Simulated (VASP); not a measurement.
**Band-structure run, with input and output: La2O3 (part 1 of 2)**

- system: La2O3 (P-3m1, 5 atoms in the cell)
- method: Kohn-Sham DFT of a periodic cell, LDA, VASP PAW LDA potentials, recommended, no spin polarisation (VASP 6.6.1)

The structure was built on a prototype by a generator; it need not be a known phase. The run did not end well.

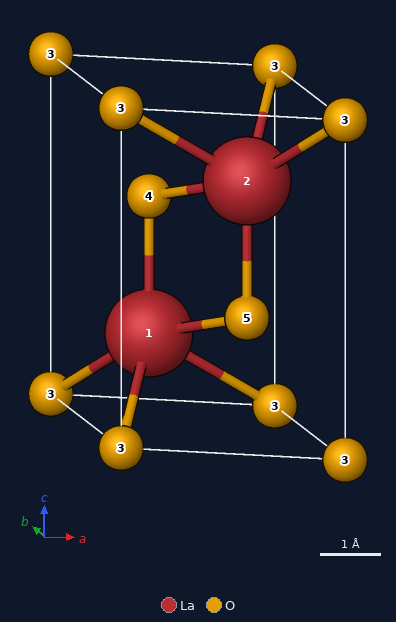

**Figure 1.** The input geometry (ball-and-stick view of the cell of the calculation, seen slightly off an axis; atoms are numbered from 1 in the order of the input). Near neighbours in the crystal (not all of them lie inside the picture): La has 7 O at 2.33 to 2.67 Å; O has 6 La at 2.67 Å; O has 4 La at 2.33 to 2.40 Å.

## INCAR
```
PREC = Accurate ; ENCUT = 520
EDIFF = 1E-6 ; ISMEAR = 0
SIGMA = 0.02 ; LREAL = False
LASPH = True ; NELM = 100
ALGO = Fast ; ISIF = 2
LWAVE = False ; LCHARG = False
LMAXMIX = 6 ; GGA = CA
KPAR = 2
```

## KPOINTS
```
Automatic mesh
0
Gamma
  8 8 6
```

## KPOINTS_OPT
```
path GMKGALHA,LM,KH
15
line-mode
reciprocal
 0.0000000000  0.0000000000  0.0000000000  G
 0.5000000000  0.0000000000  0.0000000000  M

 0.5000000000  0.0000000000  0.0000000000  M
 0.3333333333  0.3333333333  0.0000000000  K

 0.3333333333  0.3333333333  0.0000000000  K
 0.0000000000  0.0000000000  0.0000000000  G

 0.0000000000  0.0000000000  0.0000000000  G
 0.0000000000  0.0000000000  0.5000000000  A

 0.0000000000  0.0000000000  0.5000000000  A
 0.5000000000  0.0000000000  0.5000000000  L

 0.5000000000  0.0000000000  0.5000000000  L
 0.3333333333  0.3333333333  0.5000000000  H

 0.3333333333  0.3333333333  0.5000000000  H
 0.0000000000  0.0000000000  0.5000000000  A

 0.5000000000  0.0000000000  0.5000000000  L
 0.5000000000  0.0000000000  0.0000000000  M

 0.3333333333  0.3333333333  0.0000000000  K
 0.3333333333  0.3333333333  0.5000000000  H
```

## POSCAR
```
La2O3                                   
1.0
    3.8820859121     -0.0000000000      0.0000000000
   -1.9410429560      3.3619850168     -0.0000000000
   -0.0000000000      0.0000000000      5.9430420013
  La              O             
     2     3
Direct
     0.3333333300000021    0.6666666699999979    0.2437364438508811
     0.6666666699999979    0.3333333300000021    0.7562635561491189
     0.0000000000000000    0.0000000000000000    0.0000000000000000
     0.3333333300000021    0.6666666699999979    0.6467697838706618
     0.6666666699999979    0.3333333300000021    0.3532302161293380
```

Machine: 2 threads of Intel Xeon @ 2.50GHz (Skylake/Cascade Lake), 64 GiB of memory available, shared host.

Run as:
```bash
cat potpaw_LDA.64/La/POTCAR potpaw_LDA.64/O/POTCAR > POTCAR
mpirun -np 2 vasp_std > vasp.out
```

## OSZICAR
```
N       E                     dE             d eps       ncg     rms          rms(c)
DAV:   1     0.461574353301E+03    0.46157E+03   -0.15791E+04  2448   0.261E+03
DAV:   2     0.847806001217E+02   -0.37679E+03   -0.37108E+03  3536   0.412E+02
DAV:   3    -0.336231648090E+02   -0.11840E+03   -0.11641E+03  4496   0.222E+02
DAV:   4    -0.505955954318E+02   -0.16972E+02   -0.16965E+02  4256   0.895E+01
DAV:   5    -0.515023116751E+02   -0.90672E+00   -0.90648E+00  4568   0.242E+01    0.148E+01
RMM:   6    -0.459336503613E+02    0.55687E+01   -0.43076E+01  3623   0.443E+01    0.705E+00
RMM:   7    -0.459485213571E+02   -0.14871E-01   -0.36126E+00  3689   0.125E+01    0.398E+00
RMM:   8    -0.458393194771E+02    0.10920E+00   -0.81444E-01  3388   0.993E+00    0.949E-01
RMM:   9    -0.458707550035E+02   -0.31436E-01   -0.39757E-01  4245   0.332E+00    0.765E-01
RMM:  10    -0.458704541361E+02    0.30087E-03   -0.19112E-01  4281   0.282E+00    0.142E-01
[... 118 further cycles ...]
DAV:   3     0.140506203112E+05   -0.33091E+04     3232
DAV:   4     0.134499323307E+05   -0.60069E+03     3168
DAV:   5     0.134151079537E+05   -0.34824E+02     3048
DAV:   6     0.134125085327E+05   -0.25994E+01     3080
DAV:   7     0.134123449626E+05   -0.16357E+00     3128
DAV:   8     0.134123327054E+05   -0.12257E-01     3064
DAV:   9     0.134123316424E+05   -0.10630E-02     3152
DAV:  10     0.134123315455E+05   -0.96962E-04     2752
DAV:  11     0.134123315372E+05   -0.83065E-05     2032
DAV:  12     0.134123315363E+05   -0.87350E-06     1680
```

## Parts of OUTCAR
```
PREC = Accurate
   ENCUT = 520
   EDIFF = 1E-6
   ISMEAR = 0
   LREAL = False
   LASPH = True
   NELM = 100
   ISIF = 2
   GGA = CA

 ion  position               nearest neighbor table
   1  0.333  0.667  0.244-   5 2.33   5 2.33   5 2.33   4 2.40   3 2.67   3 2.67   3 2.67   2 3.66
                             2 3.66   2 3.66
   2  0.667  0.333  0.756-   4 2.33   4 2.33   4 2.33   5 2.40   3 2.67   3 2.67   3 2.67   1 3.66
                             1 3.66   1 3.66
   3  0.000  0.000  0.000-   1 2.67   2 2.67   1 2.67   2 2.67   2 2.67   1 2.67
   4  0.333  0.667  0.647-   2 2.33   2 2.33   2 2.33   1 2.40
   5  0.667  0.333  0.353-   1 2.33   1 2.33   1 2.33   2 2.40

  LATTYP: Found a hexagonal cell.
 ALAT       =     3.8820859121
 C/A-ratio  =     1.5308888407

  Lattice vectors:

 A1 = (   3.8820859121,   0.0000000000,   0.0000000000)
 A2 = (  -1.9410429560,   3.3619850168,   0.0000000000)
 A3 = (   0.0000000000,   0.0000000000,   5.9430420013)

Analysis of symmetry for initial positions (statically):
=====================================================================
 Subroutine PRICEL returns:
 Original cell was already a primitive cell.

 Routine SETGRP: Setting up the symmetry group for a
 hexagonal supercell.

 Subroutine GETGRP returns: Found 12 space group operations
 (whereof 12 operations were pure point group operations)
 out of a pool of 24 trial point group operations.

The static configuration has the point symmetry D_3d.

Analysis of symmetry for dynamics (positions and initial velocities):
=====================================================================
 Subroutine PRICEL returns:
 Original cell was already a primitive cell.

 Routine SETGRP: Setting up the symmetry group for a
 hexagonal supercell.

 Subroutine GETGRP returns: Found 12 space group operations
 (whereof 12 operations were pure point group operations)
 out of a pool of 24 trial point group operations.

The dynamic configuration has the point symmetry D_3d.

 Subroutine INISYM returns: Found 12 space group operations
 (whereof 12 operations are pure point group operations),
 and found     1 'primitive' translations

----------------------------------------------------------------------------------------

                                     Primitive cell

  volume of cell :      77.5657

  direct lattice vectors                    reciprocal lattice vectors
     3.882085912  0.000000000  0.000000000     0.257593475  0.148721662  0.000000000
    -1.941042956  3.361985017  0.000000000     0.000000000  0.297443324  0.000000000
     0.000000000  0.000000000  5.943042001     0.000000000  0.000000000  0.168263997

  length of vectors
     3.882085912  3.882085910  5.943042001     0.297443324  0.297443324  0.168263997

  position of ions in fractional coordinates (direct lattice)
     0.333333330  0.666666670  0.243736444
     0.666666670  0.333333330  0.756263556
     0.000000000  0.000000000  0.000000000
     0.333333330  0.666666670  0.646769784
     0.666666670  0.333333330  0.353230216

  ion indices of the primitive-cell ions
   primitive index   ion index
                 1           1
                 2           2
                 3           3
                 4           4
                 5           5

----------------------------------------------------------------------------------------

 KPOINTS: Automatic mesh

Automatic generation of k-mesh.
 Grid dimensions read from file:
 generate k-points for:    8    8    6

 Generating k-lattice:

  Cartesian coordinates                     Fractional coordinates (reciprocal lattice)
     0.032199184  0.018590208  0.000000000     0.125000000  0.000000000  0.000000000
     0.000000000  0.037180416  0.000000000     0.000000000  0.125000000  0.000000000
     0.000000000  0.000000000  0.028043999     0.000000000  0.000000000  0.166666667

  Length of vectors
     0.037180416  0.037180416  0.028043999

  Shift w.r.t. Gamma in fractional coordinates (k-lattice)
     0.000000000  0.000000000  0.000000000

 Subroutine IBZKPT returns following result:
 ===========================================

 Found     50 irreducible k-points:

 Following reciprocal coordinates:
            Coordinates               Weight
  0.000000  0.000000  0.000000      1.000000
  0.125000  0.000000  0.000000      6.000000
  0.250000  0.000000  0.000000      6.000000
  0.375000  0.000000  0.000000      6.000000
  0.500000  0.000000  0.000000      3.000000
  0.125000  0.125000  0.000000      6.000000
  0.250000  0.125000  0.000000     12.000000
  0.375000  0.125000  0.000000     12.000000
  0.250000  0.250000  0.000000      6.000000
  0.375000  0.250000  0.000000      6.000000
  0.000000  0.000000  0.166667      2.000000
  0.125000  0.000000  0.166667      6.000000
  0.000000  0.125000  0.166667      6.000000
  0.250000  0.000000  0.166667      6.000000
  0.000000  0.250000  0.166667      6.000000
  0.375000  0.000000  0.166667      6.000000
  0.000000  0.375000  0.166667      6.000000
  0.500000  0.000000  0.166667      6.000000
  0.125000  0.125000  0.166667     12.000000
  0.250000  0.125000  0.166667     12.000000
 -0.125000  0.375000  0.166667     12.000000
  0.375000  0.125000  0.166667     12.000000
 -0.125000  0.500000  0.166667     12.000000
  0.250000  0.250000  0.166667     12.000000
 [... further k-points ...]
   k-points           NKPTS =     50   k-points in BZ     NKDIM =     50   number of bands    NBANDS=     24
   number of dos      NEDOS =    301   number of ions     NIONS =      5
   total plane-waves  NPLWV =  43200
   dimension x,y,z NGX =    30 NGY =   30 NGZ =   48
   dimension x,y,z NGXF=    60 NGYF=   60 NGZF=   96
   ions per type =               2   3
   NGX,Y,Z   is equivalent  to a cutoff of  12.85, 12.85, 13.43 a.u.
   NGXF,Y,Z  is equivalent  to a cutoff of  25.69, 25.69, 26.85 a.u.
 SYSTEM =  unknown system
   PREC   = accura    normal or accurate (medium, high low for compatibility)
   ISTART =      0    job   : 0-new  1-cont  2-samecut
   ICHARG =      2    charge: 1-file 2-atom 10-const
   ISPIN  =      1    spin polarized calculation?
   LNONCOLLINEAR =      F non collinear calculations
   LSORBIT =      F    spin-orbit coupling
   LASPH  =      T    aspherical Exc in radial PAW
   ENCUT  =  520.0 eV  38.22 Ry    6.18 a.u.   7.22  7.22 11.05*2*pi/ulx,y,z
   NELM   =    100;   NELMIN=  2; NELMDL= -5     # of ELM steps
   EDIFF  = 0.1E-05   stopping-criterion for ELM
   LREAL  =      F    real-space projection
   EDIFFG = 0.1E-04   stopping-criterion for IOM
   NSW    =      0    number of steps for IOM
   IBRION =     -1    ionic relax: 0-MD 1-quasi-New 2-CG
   NFREE  =      0    steps in history (QN), initial steepest desc. (CG)
   ISIF   =      2    stress and relaxation
   ISYM   =      2    0-nonsym 1-usesym 2-fastsym
   POTIM  = 0.5000    time-step for ionic-motion
   TEBEG  =    0.0;   TEEND  =   0.0 temperature during run
   PSTRESS=    0.0 pullay stress
   NELECT =      40.0000    total number of electrons
   NUPDOWN=      -1.0000    fix difference up-down
   EMIN   =  10.00;   EMAX   =-10.00  energy-range for DOS
   EFERMI =   0.00;   METHOD = LEGACY
   ISMEAR =     0;   SIGMA  =   0.02  broadening in eV -4-tet -1-fermi 0-gaus
   EFERMI_NEDOS =   21; number of points for ismear=-14 and -15
   IALGO  =     68    algorithm
   IMIX   =      4    mixing-type and parameters
     AMIX     =   0.40;   BMIX     =  1.00
     AMIX_MAG =   1.60;   BMIX_MAG =  1.00
  volume/ion in A,a.u.               =      15.51       104.69
  Fermi-wavevector in a.u.,A,eV,Ry     =   1.312819  2.480869 23.449563  1.723494
  Thomas-Fermi vector in A             =   2.443185
   LORBIT       =      0    0 simple, 1 ext, 2 COOP (PROOUT), +10 PAW based schemes
   GGA     = CA    functional components
   LHFCALC =     F    Hartree Fock is set to
   AEXX    =    0.0000 exact exchange contribution
   IVDW    =     0    specifies the selected vdW correction
   LEPSILON=     F    determine dielectric tensor
```

The LDA band structure behind this (5 atoms in its input) lasted 8.5 min of wall time on 2 MPI ranks of Intel Xeon Platinum 8259CL (Skylake/Cascade Lake). The machine was shared, so the time is rough.
